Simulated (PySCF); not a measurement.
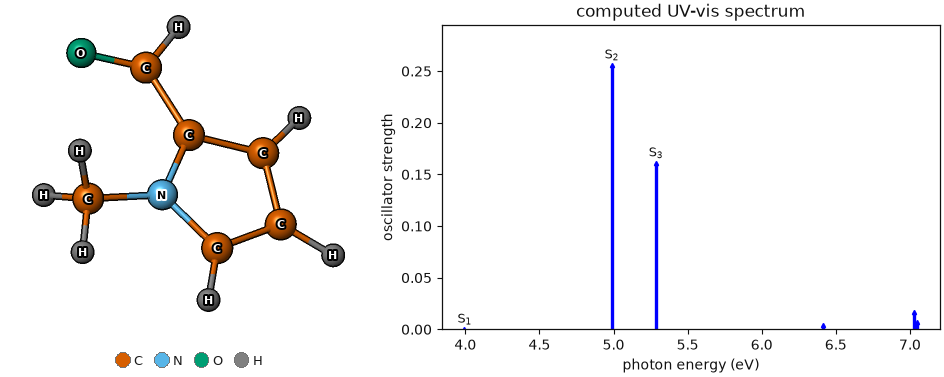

Computed absorption of C₆H₇NO, SMILES Cn1cccc1C=O. Vertical TDDFT excitations, PBE0/def2-SVPD with PySCF, at a GFN2-xTB geometry (no frequency check), gas phase. The lowest 6 singlet states are shown.

Question: Does any vertical transition fall in the visible?

Answer: No singlet lies below 3.1 eV (beyond 400 nm), so at this level no vertical transition falls in the visible.

Question: Which of the computed transitions is the brightest, and what character does the calculation give it?

Answer: S2 at 4.99 eV (249 nm), f = 0.256, mainly HOMO → LUMO (76 %).

Question: List the transitions behind the spectrum.

Answer:
```
state  E (eV)  λ (nm)      f          main character
   S1    3.99     310  0.000    HOMO−1 → LUMO (97 %)
   S2    4.99     249  0.256      HOMO → LUMO (76 %)
   S3    5.28     235  0.161    HOMO−2 → LUMO (76 %)
   S4    6.42     193  0.004    HOMO → LUMO+1 (97 %)
   S5    7.03     176  0.017    HOMO → LUMO+3 (78 %)
   S6    7.05     176  0.007  HOMO−1 → LUMO+1 (84 %)
```

Caveats: states above the negative HOMO energy depend on the basis; the tight-binding geometry is rougher than a DFT one and adds to the error; one conformer of a flexible molecule; core orbitals are frozen in the response.

Run time: the TDDFT PBE0/def2-SVPD run behind this (15 atoms in its input) took 39 s on one thread of Arm Neoverse V1, with a peak memory of 0.87 GiB. The host was shared with other jobs, which can slow a run.
